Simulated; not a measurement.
## Frequency calculation of InCl3

InCl3, computed with PBE/def2-SVP, RKS, core potentials def2-SVP.

The geometry was optimised with PBE/def2-SVP. Figures and captions count atoms from 1; the log counts them from 0 in places.

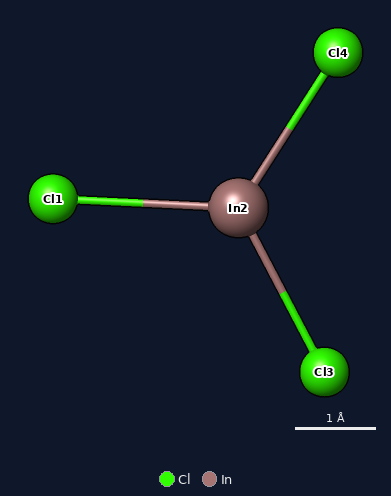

Figure 1. The input geometry (ball-and-stick view, seen on its broad side; atoms are numbered from 1 in the order of the input). Sticks mark near contacts.

The input:
```yaml
crystal:
  periodic: [false, false, false]
  atoms:
    - {symbol: Cl, position_ang: [-0.207559, 0.533442, 2.262527]}
    - {symbol: In, position_ang: [0.013977, -0.014969, -0.005018]}
    - {symbol: Cl, position_ang: [1.037994, -2.028309, -0.629018]}
    - {symbol: Cl, position_ang: [-0.789012, 1.449637, -1.648691]}
basis:
  gaussian:
    orbitals: def2-SVP
hamiltonian:
  xc: pbe
total_charge: 0
phonons:
  temperatures: {t_min: 298.15, t_max: 298.15, t_step: 1}
```

Launch command:
```bash
dft run job.yaml --threads 1 --pin off --max-ram 3480MiB --events-out events.jsonl --progress --plain --runs-dir runs
```

Output:
```
Functional definition: PBE
  name "PBE"
  parameter kappa = 0.804
  parameter beta = 0.06672455060314922
  exchange = pbe_x(kappa = kappa, mu = beta*pi^2/3)
  correlation = pbe_c(beta = beta)
901 factors; their error is unknown
mean field evaluation 1: about -42716.7848 eV, gradient 2.5e1 eV
mean field evaluation 2: about -42711.7894 eV, gradient 4.9e1 eV
mean field evaluation 4: about -42718.6110 eV, gradient 9.6e-1 eV
mean field evaluation 8: about -42718.5716 eV, gradient 5.2e-2 eV
mean field -42718.57165663 eV, -1569.8785526934 hartree, gradient 4.2e-5 eV, S^2 0.000000; 0 other end points of the search recorded, 0 dependent functions left out
the calculation of the forces begins
reference -42718.57169994 eV, -1569.8785542850 hartree; 36, 36 occupied and 44, 44 virtual orbitals, 901 factors
these checks for a lower state are left out or cut short: stability, starts, cluster_reference, orbital_swaps, neighbouring_geometries, increment
901 factors; their error is unknown
mean field evaluation 16: about -42718.5717 eV, gradient 5.2e-2 eV
mean field -42718.57165590 eV, -1569.8785526664 hartree, gradient 1.3e-6 eV, S^2 0.000000; 0 other end points of the search recorded, 0 dependent functions left out
[... from here on the field's lines of each further geometry are left out, up to the last ...]
the calculation of the forces begins
reference -42718.57167939 eV, -1569.8785535299 hartree; 36, 36 occupied and 44, 44 virtual orbitals, 901 factors
these checks for a lower state are left out or cut short: stability, starts, cluster_reference, orbital_swaps, neighbouring_geometries, increment
901 factors; their error is unknown
mean field evaluation 160: about -42718.5716 eV, gradient 2.8e-5 eV
mean field -42718.57163411 eV, -1569.8785518657 hartree, gradient 3.0e-6 eV, S^2 0.000000; 0 other end points of the search recorded, 0 dependent functions left out
the calculation of the forces begins
reference -42718.57167742 eV, -1569.8785534573 hartree; 36, 36 occupied and 44, 44 virtual orbitals, 901 factors
Total energy: -42718.57169994 eV, -1569.8785542850 hartree
Atom 0 at    -0.207559     0.533442     2.262527 Å, force     0.000180    -0.000139    -0.000830 eV/Å
Atom 1 at     0.013977    -0.014969    -0.005018 Å, force    -0.000338    -0.000090     0.000336 eV/Å
Atom 2 at     1.037994    -2.028309    -0.629018 Å, force    -0.000205     0.000653     0.000084 eV/Å
Atom 3 at    -0.789012     1.449637    -1.648691 Å, force     0.000362    -0.000424     0.000409 eV/Å
Dipole moment:     0.000130     0.000086     0.000040 e Å
Vibrations: 88.90 88.99 93.04 325.47 383.87 383.96 cm⁻¹, zero-point energy 0.084572 eV
```

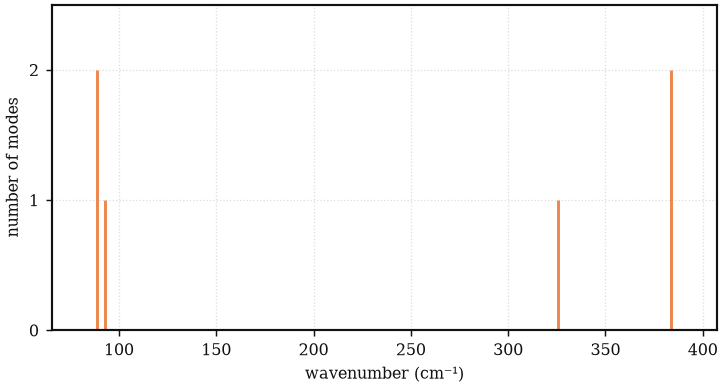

Figure 2. Harmonic vibrational wavenumbers from the force constants; neighbouring modes closer than 3 cm⁻¹ are counted in one stick. 6 modes from 89 to 384 cm⁻¹, none imaginary.

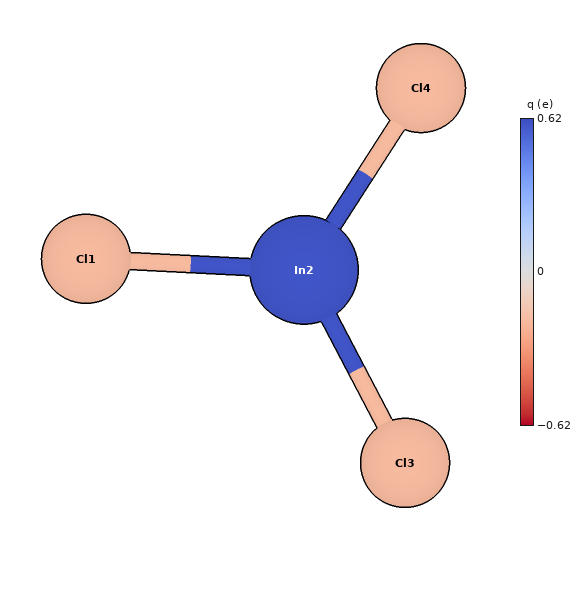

Figure 3. Mulliken charges, as the colour of each atom (ball-and-stick view, seen on its broad side; atoms are numbered from 1 in the order of the input; Mulliken charges depend strongly on the basis). By element: Cl −0.20 and In +0.59 e.

Summary:

| quantity | value |
| --- | --- |
| outcome | converged |
| total energy | −1569.878554 hartree |
| basis functions | 80 |
| largest force | 0.001 eV/Å |
| zero-point energy | 0.003108 hartree |
| dipole moment | 0.00 D |
| wavenumbers, lowest and highest | 89 and 384 cm⁻¹ |
| hardware | 1 thread of Arm Neoverse V2, 24 GiB of memory available, shared host |
| wall time | 32 s |
| peak memory | 0.12 GiB |
